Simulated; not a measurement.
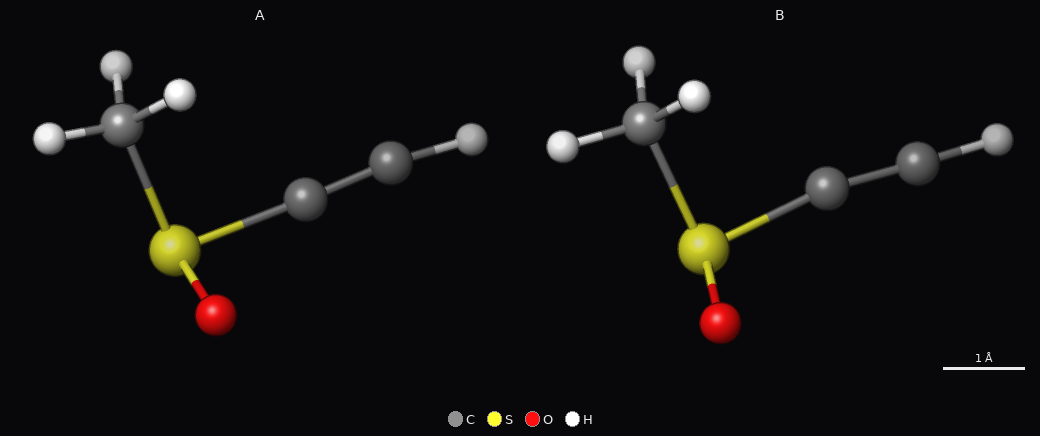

Two geometries of C3H4OS (coarse preliminary run), drawn at one scale. One is the start of a relaxation, the other its converged end. A ball-and-stick model, seen at a tilt.

Level of theory: RKS PBE-D4/def2-SVP. Settings: force threshold 0.03 eV/Å; at most 200 steps.

Which of the two is the end point?

Structure B is the relaxed one. The start comes from a force field. The energy falls by 0.747 eV in 9 accepted moves (10 points after the start). Largest force component: 4.4 eV/Å at the start, 0.0093 eV/Å at the end. The line search rejected the trial step at point 8 of the run, counted from 0. The largest move after the best rigid fit is that of the O atom, 0.24 Å. By element the largest moves are O 0.24 Å, H 0.16 Å, S 0.14 Å, C 0.14 Å. Among the contacts that change: C–H 1.011 → 1.106 Å, C–C 1.178 → 1.227 Å, C–S 1.789 → 1.769 Å, C–S 1.858 → 1.850 Å. Among the angles between lasting bonds that change: C–S–O 93.1° → 109.8°, C–C–S 177.9° → 169.2°, C–C–H 172.4° → 178.6°.

Run time: the run behind this (9 atoms in its input) took 13 s on 2 threads (processor not recorded). The program was a development build.
